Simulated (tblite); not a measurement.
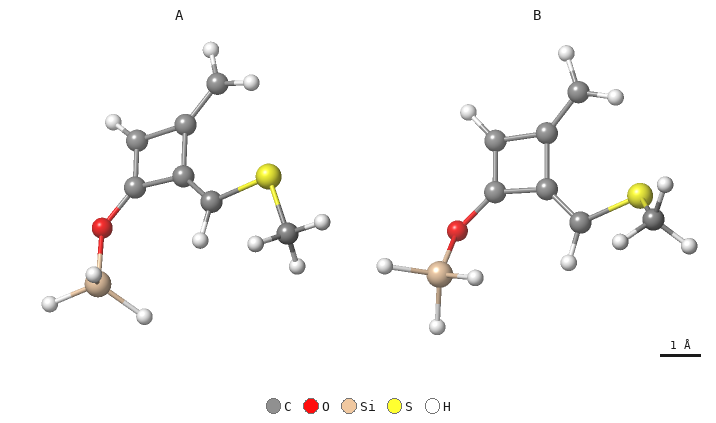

Two geometries of C7H10OSSi, drawn at one scale. One is the start of a relaxation, the other its converged end. Style: ball-and-stick. Shown at a tilt.

Computed with tblite, GFN2-xTB geometry optimisation, gas phase. 

Which of the two is the end point?

Structure A is the relaxed one. After 243 geometry steps the energy has fallen by 0.927 eV. The largest move after the best rigid fit is that of an H atom, 1.93 Å. Largest moves by element: H 1.93 Å, S 0.94 Å, C 0.84 Å, Si 0.48 Å, O 0.40 Å. Among the contacts that change: C–O 1.398 → 1.324 Å, O–Si 1.701 → 1.630 Å, C–C 1.444 → 1.492 Å, C–H 1.130 → 1.086 Å. Among the angles between lasting bonds that change: C–O–Si 119.8° → 134.9°, S–C–H 126.2° → 114.2°, C–S–C 111.0° → 99.4°. Groups turn about C–S by about 50°, C–S by about 50°, O–Si by about 45°.

Cost: the GFN2-xTB geometry optimisation behind this (20 atoms in its input) took 2.5 s (wall time) on one thread of Arm Neoverse V1, with a peak memory of 0.18 GiB. The host was shared, so the time is rough.
